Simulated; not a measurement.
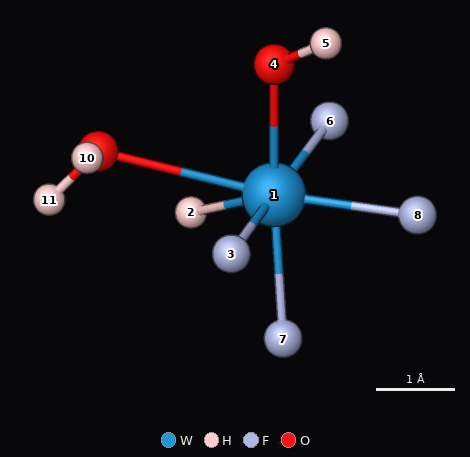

*The input geometry (ball-and-stick view, seen at a tilt; atoms are numbered from 1 in the order of the input). Sticks mark near contacts.*

Run report: WH4O2F4, molecular dynamics (part 1 of 4)

The run: molecular dynamics of WH4O2F4. Method and program: RKS revPBE/def2-SVP.

It belongs to a series of runs on one base structure; here: dynamics from the highest image of the converged band. Figures and captions count atoms from 1; the log counts them from 0 in places.

### Input
```yaml
crystal:
  periodic: [false, false, false]
  atoms:
    - { symbol: W, position_ang: [-0.047078, 0.121414, 0.027036] }
    - { symbol: H, position_ang: [-0.236355, -0.386738, 1.651241] }
    - { symbol: F, position_ang: [1.761036, 0.200881, -0.644363] }
    - { symbol: O, position_ang: [-0.121811, 1.98419, -0.389588] }
    - { symbol: H, position_ang: [-0.171319, 2.35212, -1.291467] }
    - { symbol: F, position_ang: [-1.897877, 0.252565, 0.465287] }
    - { symbol: F, position_ang: [0.358846, -1.741637, 0.043803] }
    - { symbol: F, position_ang: [-0.779352, -0.347931, -1.654277] }
    - { symbol: O, position_ang: [1.259086, 1.192741, 1.655825] }
    - { symbol: H, position_ang: [2.044593, 1.520215, 1.165572] }
    - { symbol: H, position_ang: [1.602429, 0.595482, 2.34933] }
basis:
  gaussian: { orbitals: def2-SVP }
hamiltonian:
  xc: revpbe
md:
  timestep: 0.5
  n_steps: 200
  ensemble: nve
  temperature: 300.0
  initial_velocities: maxwell_boltzmann
  seed: 4842
```

Command:
```bash
dft run input.yaml --threads 4 --pin off --max-ram 5120MiB --backend cpu --events-out ev --progress --plain --runs-dir out
```

### Output
```
Engine: dft, x86_64-unknown-linux-gnu
Functional definition: revPBE
  parameter kappa = 1.245
  parameter beta = 0.06672455060314922
  exchange = pbe_x(kappa = kappa, mu = beta*pi^2/3)
  correlation = pbe_c(beta = beta)
1417 factors; their error is unknown
mean field evaluation 1: about -16825.9892 eV, gradient 9.9e1 eV
mean field evaluation 2: about -16581.3563 eV, gradient 3.2e2 eV
mean field evaluation 4: about -16841.6151 eV, gradient 3.1e1 eV
mean field evaluation 8: about -16843.3219 eV, gradient 1.3e0 eV
mean field evaluation 16: about -16843.2504 eV, gradient 3.0e-2 eV
mean field -16843.25044241 eV, -618.9780369933 hartree, gradient 1.6e-5 eV, S^2 0.000000; 0 other end points of the search recorded, 0 dependent functions left out
the calculation of the forces begins
reference -16843.25053368 eV, -618.9780403474 hartree; 35, 35 occupied and 101, 101 virtual orbitals, 1417 factors
md step     0: t =     0.00 fs  T =   300.0 K  F+E_penalty+E_count = -16843.25044241 eV  E_kin = 0.349002 eV  conserved = -16842.90144041 eV  (35 SCF iters)
these checks for a lower state are left out or cut short: starts, cluster_reference, orbital_swaps, neighbouring_geometries, increment
1417 factors; their error is unknown
mean field -16843.24827001 eV, -618.9779571592 hartree, gradient 1.5e-5 eV, S^2 0.000000; 0 other end points of the search recorded, 0 dependent functions left out
the calculation of the forces begins
reference -16843.24836128 eV, -618.9779605132 hartree; 35, 35 occupied and 101, 101 virtual orbitals, 1417 factors
md step     1: t =     0.50 fs  T =   298.2 K  F+E_penalty+E_count = -16843.24827001 eV  E_kin = 0.346853 eV  conserved = -16842.90141700 eV  (34 SCF iters)
[... from here on the SCF iterations and repeated set-up lines of each step are left out, up to the last step ...]
md step     2: t =     1.00 fs  T =   292.7 K  F+E_penalty+E_count = -16843.24187895 eV  E_kin = 0.340544 eV  conserved = -16842.90133469 eV  (34 SCF iters)
md step     3: t =     1.50 fs  T =   284.8 K  F+E_penalty+E_count = -16843.23259974 eV  E_kin = 0.331369 eV  conserved = -16842.90123027 eV  (34 SCF iters)
md step     4: t =     2.00 fs  T =   275.9 K  F+E_penalty+E_count = -16843.22211180 eV  E_kin = 0.320970 eV  conserved = -16842.90114174 eV  (34 SCF iters)
md step     5: t =     2.50 fs  T =   267.1 K  F+E_penalty+E_count = -16843.21184218 eV  E_kin = 0.310747 eV  conserved = -16842.90109539 eV  (34 SCF iters)
md step     6: t =     3.00 fs  T =   259.1 K  F+E_penalty+E_count = -16843.20254173 eV  E_kin = 0.301441 eV  conserved = -16842.90110027 eV  (34 SCF iters)
md step     7: t =     3.50 fs  T =   251.9 K  F+E_penalty+E_count = -16843.19413876 eV  E_kin = 0.292992 eV  conserved = -16842.90114697 eV  (34 SCF iters)
md step     8: t =     4.00 fs  T =   244.7 K  F+E_penalty+E_count = -16843.18589172 eV  E_kin = 0.284682 eV  conserved = -16842.90121018 eV  (35 SCF iters)
md step     9: t =     4.50 fs  T =   236.9 K  F+E_penalty+E_count = -16843.17679702 eV  E_kin = 0.275542 eV  conserved = -16842.90125539 eV  (35 SCF iters)
md step    10: t =     5.00 fs  T =   227.7 K  F+E_penalty+E_count = -16843.16613548 eV  E_kin = 0.264884 eV  conserved = -16842.90125189 eV  (35 SCF iters)
md step    11: t =     5.50 fs  T =   217.3 K  F+E_penalty+E_count = -16843.15395041 eV  E_kin = 0.252762 eV  conserved = -16842.90118883 eV  (35 SCF iters)
md step    12: t =     6.00 fs  T =   206.4 K  F+E_penalty+E_count = -16843.14120383 eV  E_kin = 0.240116 eV  conserved = -16842.90108751 eV  (35 SCF iters)
md step    13: t =     6.50 fs  T =   196.4 K  F+E_penalty+E_count = -16843.12943798 eV  E_kin = 0.228440 eV  conserved = -16842.90099762 eV  (35 SCF iters)
md step    14: t =     7.00 fs  T =   188.3 K  F+E_penalty+E_count = -16843.12002513 eV  E_kin = 0.219057 eV  conserved = -16842.90096807 eV  (35 SCF iters)
md step    15: t =     7.50 fs  T =   182.6 K  F+E_penalty+E_count = -16843.11341397 eV  E_kin = 0.212396 eV  conserved = -16842.90101776 eV  (35 SCF iters)
md step    16: t =     8.00 fs  T =   178.6 K  F+E_penalty+E_count = -16843.10884653 eV  E_kin = 0.207726 eV  conserved = -16842.90112051 eV  (35 SCF iters)
md step    17: t =     8.50 fs  T =   175.0 K  F+E_penalty+E_count = -16843.10475047 eV  E_kin = 0.203528 eV  conserved = -16842.90122241 eV  (35 SCF iters)
md step    18: t =     9.00 fs  T =   170.4 K  F+E_penalty+E_count = -16843.09954935 eV  E_kin = 0.198273 eV  conserved = -16842.90127605 eV  (35 SCF iters)
md step    19: t =     9.50 fs  T =   164.3 K  F+E_penalty+E_count = -16843.09239351 eV  E_kin = 0.191130 eV  conserved = -16842.90126371 eV  (35 SCF iters)
md step    20: t =    10.00 fs  T =   156.7 K  F+E_penalty+E_count = -16843.08344971 eV  E_kin = 0.182251 eV  conserved = -16842.90119912 eV  (35 SCF iters)
md step    21: t =    10.50 fs  T =   148.4 K  F+E_penalty+E_count = -16843.07370468 eV  E_kin = 0.172590 eV  conserved = -16842.90111432 eV  (35 SCF iters)
md step    22: t =    11.00 fs  T =   140.5 K  F+E_penalty+E_count = -16843.06447340 eV  E_kin = 0.163430 eV  conserved = -16842.90104297 eV  (35 SCF iters)
md step    23: t =    11.50 fs  T =   134.0 K  F+E_penalty+E_count = -16843.05686548 eV  E_kin = 0.155855 eV  conserved = -16842.90101002 eV  (35 SCF iters)
md step    24: t =    12.00 fs  T =   129.3 K  F+E_penalty+E_count = -16843.05139490 eV  E_kin = 0.150371 eV  conserved = -16842.90102405 eV  (36 SCF iters)
md step    25: t =    12.50 fs  T =   126.2 K  F+E_penalty+E_count = -16843.04783980 eV  E_kin = 0.146763 eV  conserved = -16842.90107695 eV  (36 SCF iters)
md step    26: t =    13.00 fs  T =   124.0 K  F+E_penalty+E_count = -16843.04537580 eV  E_kin = 0.144231 eV  conserved = -16842.90114474 eV  (36 SCF iters)
md step    27: t =    13.50 fs  T =   121.9 K  F+E_penalty+E_count = -16843.04295490 eV  E_kin = 0.141760 eV  conserved = -16842.90119504 eV  (37 SCF iters)
md step    28: t =    14.00 fs  T =   119.2 K  F+E_penalty+E_count = -16843.03981968 eV  E_kin = 0.138622 eV  conserved = -16842.90119729 eV  (37 SCF iters)
md step    29: t =    14.50 fs  T =   115.9 K  F+E_penalty+E_count = -16843.03596621 eV  E_kin = 0.134826 eV  conserved = -16842.90114014 eV  (36 SCF iters)
md step    30: t =    15.00 fs  T =   112.8 K  F+E_penalty+E_count = -16843.03230396 eV  E_kin = 0.131261 eV  conserved = -16842.90104321 eV  (37 SCF iters)
md step    31: t =    15.50 fs  T =   111.2 K  F+E_penalty+E_count = -16843.03033757 eV  E_kin = 0.129384 eV  conserved = -16842.90095382 eV  (37 SCF iters)
md step    32: t =    16.00 fs  T =   112.2 K  F+E_penalty+E_count = -16843.03143602 eV  E_kin = 0.130513 eV  conserved = -16842.90092305 eV  (35 SCF iters)
md step    33: t =    16.50 fs  T =   116.1 K  F+E_penalty+E_count = -16843.03606276 eV  E_kin = 0.135090 eV  conserved = -16842.90097295 eV  (35 SCF iters)
md step    34: t =    17.00 fs  T =   122.4 K  F+E_penalty+E_count = -16843.04344992 eV  E_kin = 0.142369 eV  conserved = -16842.90108068 eV  (35 SCF iters)
md step    35: t =    17.50 fs  T =   129.6 K  F+E_penalty+E_count = -16843.05194369 eV  E_kin = 0.150749 eV  conserved = -16842.90119425 eV  (35 SCF iters)
md step    36: t =    18.00 fs  T =   136.3 K  F+E_penalty+E_count = -16843.05979502 eV  E_kin = 0.158530 eV  conserved = -16842.90126487 eV  (34 SCF iters)
md step    37: t =    18.50 fs  T =   141.5 K  F+E_penalty+E_count = -16843.06591108 eV  E_kin = 0.164639 eV  conserved = -16842.90127176 eV  (35 SCF iters)
md step    38: t =    19.00 fs  T =   145.2 K  F+E_penalty+E_count = -16843.07018758 eV  E_kin = 0.168962 eV  conserved = -16842.90122599 eV  (34 SCF iters)
md step    39: t =    19.50 fs  T =   148.0 K  F+E_penalty+E_count = -16843.07335098 eV  E_kin = 0.172193 eV  conserved = -16842.90115797 eV  (34 SCF iters)
md step    40: t =    20.00 fs  T =   150.8 K  F+E_penalty+E_count = -16843.07648809 eV  E_kin = 0.175387 eV  conserved = -16842.90110117 eV  (36 SCF iters)
md step    41: t =    20.50 fs  T =   154.2 K  F+E_penalty+E_count = -16843.08051154 eV  E_kin = 0.179431 eV  conserved = -16842.90108102 eV  (34 SCF iters)
md step    42: t =    21.00 fs  T =   158.7 K  F+E_penalty+E_count = -16843.08575217 eV  E_kin = 0.184645 eV  conserved = -16842.90110735 eV  (34 SCF iters)
md step    43: t =    21.50 fs  T =   163.9 K  F+E_penalty+E_count = -16843.09179198 eV  E_kin = 0.190618 eV  conserved = -16842.90117393 eV  (34 SCF iters)
md step    44: t =    22.00 fs  T =   168.8 K  F+E_penalty+E_count = -16843.09757114 eV  E_kin = 0.196314 eV  conserved = -16842.90125707 eV  (34 SCF iters)
md step    45: t =    22.50 fs  T =   172.3 K  F+E_penalty+E_count = -16843.10176042 eV  E_kin = 0.200438 eV  conserved = -16842.90132264 eV  (35 SCF iters)
md step    46: t =    23.00 fs  T =   173.6 K  F+E_penalty+E_count = -16843.10330195 eV  E_kin = 0.201965 eV  conserved = -16842.90133673 eV  (34 SCF iters)
md step    47: t =    23.50 fs  T =   172.5 K  F+E_penalty+E_count = -16843.10193392 eV  E_kin = 0.200651 eV  conserved = -16842.90128266 eV  (35 SCF iters)
md step    48: t =    24.00 fs  T =   169.6 K  F+E_penalty+E_count = -16843.09843618 eV  E_kin = 0.197259 eV  conserved = -16842.90117729 eV  (34 SCF iters)
md step    49: t =    24.50 fs  T =   166.2 K  F+E_penalty+E_count = -16843.09437580 eV  E_kin = 0.193308 eV  conserved = -16842.90106774 eV  (34 SCF iters)
md step    50: t =    25.00 fs  T =   163.6 K  F+E_penalty+E_count = -16843.09138867 eV  E_kin = 0.190380 eV  conserved = -16842.90100879 eV  (34 SCF iters)
md step    51: t =    25.50 fs  T =   162.7 K  F+E_penalty+E_count = -16843.09035843 eV  E_kin = 0.189330 eV  conserved = -16842.90102800 eV  (34 SCF iters)
md step    52: t =    26.00 fs  T =   163.2 K  F+E_penalty+E_count = -16843.09100915 eV  E_kin = 0.189903 eV  conserved = -16842.90110659 eV  (34 SCF iters)
md step    53: t =    26.50 fs  T =   164.2 K  F+E_penalty+E_count = -16843.09218226 eV  E_kin = 0.190988 eV  conserved = -16842.90119428 eV  (34 SCF iters)
md step    54: t =    27.00 fs  T =   164.5 K  F+E_penalty+E_count = -16843.09258769 eV  E_kin = 0.191345 eV  conserved = -16842.90124292 eV  (34 SCF iters)
md step    55: t =    27.50 fs  T =   163.6 K  F+E_penalty+E_count = -16843.09153028 eV  E_kin = 0.190297 eV  conserved = -16842.90123283 eV  (34 SCF iters)
md step    56: t =    28.00 fs  T =   161.6 K  F+E_penalty+E_count = -16843.08921413 eV  E_kin = 0.188037 eV  conserved = -16842.90117760 eV  (34 SCF iters)
md step    57: t =    28.50 fs  T =   159.4 K  F+E_penalty+E_count = -16843.08654938 eV  E_kin = 0.185441 eV  conserved = -16842.90110806 eV  (34 SCF iters)
md step    58: t =    29.00 fs  T =   157.8 K  F+E_penalty+E_count = -16843.08466030 eV  E_kin = 0.183602 eV  conserved = -16842.90105848 eV  (34 SCF iters)
md step    59: t =    29.50 fs  T =   157.6 K  F+E_penalty+E_count = -16843.08434434 eV  E_kin = 0.183291 eV  conserved = -16842.90105295 eV  (33 SCF iters)
md step    60: t =    30.00 fs  T =   158.7 K  F+E_penalty+E_count = -16843.08568839 eV  E_kin = 0.184590 eV  conserved = -16842.90109882 eV  (34 SCF iters)
md step    61: t =    30.50 fs  T =   160.5 K  F+E_penalty+E_count = -16843.08795226 eV  E_kin = 0.186767 eV  conserved = -16842.90118487 eV  (34 SCF iters)
md step    62: t =    31.00 fs  T =   162.0 K  F+E_penalty+E_count = -16843.08975679 eV  E_kin = 0.188475 eV  conserved = -16842.90128195 eV  (36 SCF iters)
md step    63: t =    31.50 fs  T =   161.8 K  F+E_penalty+E_count = -16843.08955179 eV  E_kin = 0.188201 eV  conserved = -16842.90135060 eV  (34 SCF iters)
md step    64: t =    32.00 fs  T =   158.9 K  F+E_penalty+E_count = -16843.08624131 eV  E_kin = 0.184886 eV  conserved = -16842.90135516 eV  (34 SCF iters)
md step    65: t =    32.50 fs  T =   153.4 K  F+E_penalty+E_count = -16843.07973129 eV  E_kin = 0.178447 eV  conserved = -16842.90128439 eV  (34 SCF iters)
md step    66: t =    33.00 fs  T =   146.1 K  F+E_penalty+E_count = -16843.07109005 eV  E_kin = 0.169925 eV  conserved = -16842.90116543 eV  (34 SCF iters)
md step    67: t =    33.50 fs  T =   138.5 K  F+E_penalty+E_count = -16843.06212104 eV  E_kin = 0.161065 eV  conserved = -16842.90105621 eV  (34 SCF iters)
md step    68: t =    34.00 fs  T =   131.9 K  F+E_penalty+E_count = -16843.05448075 eV  E_kin = 0.153469 eV  conserved = -16842.90101206 eV  (33 SCF iters)
md step    69: t =    34.50 fs  T =   127.0 K  F+E_penalty+E_count = -16843.04884756 eV  E_kin = 0.147800 eV  conserved = -16842.90104748 eV  (34 SCF iters)
md step    70: t =    35.00 fs  T =   123.4 K  F+E_penalty+E_count = -16843.04470014 eV  E_kin = 0.143573 eV  conserved = -16842.90112691 eV  (34 SCF iters)
md step    71: t =    35.50 fs  T =   120.0 K  F+E_penalty+E_count = -16843.04084681 eV  E_kin = 0.139656 eV  conserved = -16842.90119130 eV  (34 SCF iters)
md step    72: t =    36.00 fs  T =   116.1 K  F+E_penalty+E_count = -16843.03631190 eV  E_kin = 0.135114 eV  conserved = -16842.90119804 eV  (34 SCF iters)
md step    73: t =    36.50 fs  T =   111.6 K  F+E_penalty+E_count = -16843.03099154 eV  E_kin = 0.129850 eV  conserved = -16842.90114204 eV  (34 SCF iters)
md step    74: t =    37.00 fs  T =   107.2 K  F+E_penalty+E_count = -16843.02574917 eV  E_kin = 0.124699 eV  conserved = -16842.90105030 eV  (34 SCF iters)
md step    75: t =    37.50 fs  T =   104.1 K  F+E_penalty+E_count = -16843.02201105 eV  E_kin = 0.121048 eV  conserved = -16842.90096272 eV  (34 SCF iters)
md step    76: t =    38.00 fs  T =   103.3 K  F+E_penalty+E_count = -16843.02114523 eV  E_kin = 0.120230 eV  conserved = -16842.90091473 eV  (34 SCF iters)
md step    77: t =    38.50 fs  T =   105.7 K  F+E_penalty+E_count = -16843.02390573 eV  E_kin = 0.122981 eV  conserved = -16842.90092505 eV  (34 SCF iters)
md step    78: t =    39.00 fs  T =   111.0 K  F+E_penalty+E_count = -16843.03012911 eV  E_kin = 0.129136 eV  conserved = -16842.90099264 eV  (34 SCF iters)
md step    79: t =    39.50 fs  T =   118.3 K  F+E_penalty+E_count = -16843.03875581 eV  E_kin = 0.137660 eV  conserved = -16842.90109568 eV  (35 SCF iters)
md step    80: t =    40.00 fs  T =   126.3 K  F+E_penalty+E_count = -16843.04818054 eV  E_kin = 0.146984 eV  conserved = -16842.90119692 eV  (35 SCF iters)
md step    81: t =    40.50 fs  T =   133.7 K  F+E_penalty+E_count = -16843.05684564 eV  E_kin = 0.155591 eV  conserved = -16842.90125485 eV  (35 SCF iters)
md step    82: t =    41.00 fs  T =   139.8 K  F+E_penalty+E_count = -16843.06388341 eV  E_kin = 0.162640 eV  conserved = -16842.90124340 eV  (34 SCF iters)
md step    83: t =    41.50 fs  T =   144.7 K  F+E_penalty+E_count = -16843.06950135 eV  E_kin = 0.168330 eV  conserved = -16842.90117153 eV  (34 SCF iters)
md step    84: t =    42.00 fs  T =   149.3 K  F+E_penalty+E_count = -16843.07482146 eV  E_kin = 0.173735 eV  conserved = -16842.90108676 eV  (36 SCF iters)
md step    85: t =    42.50 fs  T =   154.8 K  F+E_penalty+E_count = -16843.08114244 eV  E_kin = 0.180092 eV  conserved = -16842.90105041 eV  (34 SCF iters)
md step    86: t =    43.00 fs  T =   161.5 K  F+E_penalty+E_count = -16843.08901368 eV  E_kin = 0.187919 eV  conserved = -16842.90109507 eV  (34 SCF iters)
md step    87: t =    43.50 fs  T =   169.0 K  F+E_penalty+E_count = -16843.09774834 eV  E_kin = 0.196549 eV  conserved = -16842.90119922 eV  (34 SCF iters)
md step    88: t =    44.00 fs  T =   175.7 K  F+E_penalty+E_count = -16843.10574535 eV  E_kin = 0.204442 eV  conserved = -16842.90130301 eV  (33 SCF iters)
md step    89: t =    44.50 fs  T =   180.6 K  F+E_penalty+E_count = -16843.11139470 eV  E_kin = 0.210046 eV  conserved = -16842.90134900 eV  (34 SCF iters)
md step    90: t =    45.00 fs  T =   182.8 K  F+E_penalty+E_count = -16843.11395451 eV  E_kin = 0.212638 eV  conserved = -16842.90131666 eV  (34 SCF iters)
md step    91: t =    45.50 fs  T =   182.8 K  F+E_penalty+E_count = -16843.11389405 eV  E_kin = 0.212670 eV  conserved = -16842.90122443 eV  (34 SCF iters)
md step    92: t =    46.00 fs  T =   181.8 K  F+E_penalty+E_count = -16843.11262736 eV  E_kin = 0.211514 eV  conserved = -16842.90111307 eV  (34 SCF iters)
md step    93: t =    46.50 fs  T =   181.3 K  F+E_penalty+E_count = -16843.11188424 eV  E_kin = 0.210859 eV  conserved = -16842.90102519 eV  (34 SCF iters)
md step    94: t =    47.00 fs  T =   182.3 K  F+E_penalty+E_count = -16843.11304523 eV  E_kin = 0.212056 eV  conserved = -16842.90098915 eV  (34 SCF iters)
md step    95: t =    47.50 fs  T =   185.4 K  F+E_penalty+E_count = -16843.11668407 eV  E_kin = 0.215671 eV  conserved = -16842.90101312 eV  (34 SCF iters)
md step    96: t =    48.00 fs  T =   190.3 K  F+E_penalty+E_count = -16843.12243077 eV  E_kin = 0.221346 eV  conserved = -16842.90108440 eV  (33 SCF iters)
md step    97: t =    48.50 fs  T =   196.0 K  F+E_penalty+E_count = -16843.12917625 eV  E_kin = 0.228004 eV  conserved = -16842.90117219 eV  (34 SCF iters)
md step    98: t =    49.00 fs  T =   201.4 K  F+E_penalty+E_count = -16843.13556383 eV  E_kin = 0.234328 eV  conserved = -16842.90123573 eV  (34 SCF iters)
md step    99: t =    49.50 fs  T =   205.8 K  F+E_penalty+E_count = -16843.14062041 eV  E_kin = 0.239377 eV  conserved = -16842.90124296 eV  (34 SCF iters)
md step   100: t =    50.00 fs  T =   208.9 K  F+E_penalty+E_count = -16843.14425539 eV  E_kin = 0.243068 eV  conserved = -16842.90118732 eV  (34 SCF iters)
md step   101: t =    50.50 fs  T =   211.7 K  F+E_penalty+E_count = -16843.14733298 eV  E_kin = 0.246231 eV  conserved = -16842.90110179 eV  (34 SCF iters)
md step   102: t =    51.00 fs  T =   215.0 K  F+E_penalty+E_count = -16843.15115460 eV  E_kin = 0.250110 eV  conserved = -16842.90104467 eV  (34 SCF iters)
md step   103: t =    51.50 fs  T =   219.6 K  F+E_penalty+E_count = -16843.15657204 eV  E_kin = 0.255509 eV  conserved = -16842.90106287 eV  (33 SCF iters)
md step   104: t =    52.00 fs  T =   225.3 K  F+E_penalty+E_count = -16843.16328671 eV  E_kin = 0.262130 eV  conserved = -16842.90115693 eV  (34 SCF iters)
md step   105: t =    52.50 fs  T =   230.9 K  F+E_penalty+E_count = -16843.16984638 eV  E_kin = 0.268568 eV  conserved = -16842.90127872 eV  (33 SCF iters)
md step   106: t =    53.00 fs  T =   234.7 K  F+E_penalty+E_count = -16843.17436511 eV  E_kin = 0.272999 eV  conserved = -16842.90136587 eV  (36 SCF iters)
```

Run time: the revPBE/def2-SVP dynamics run behind this (11 atoms in its input) needed 2.3 min (wall time) on 4 threads of AMD EPYC 9R45 (Zen 5), with a peak memory of 0.22 GiB. The host was shared, so the time is rough. The program was a development build.
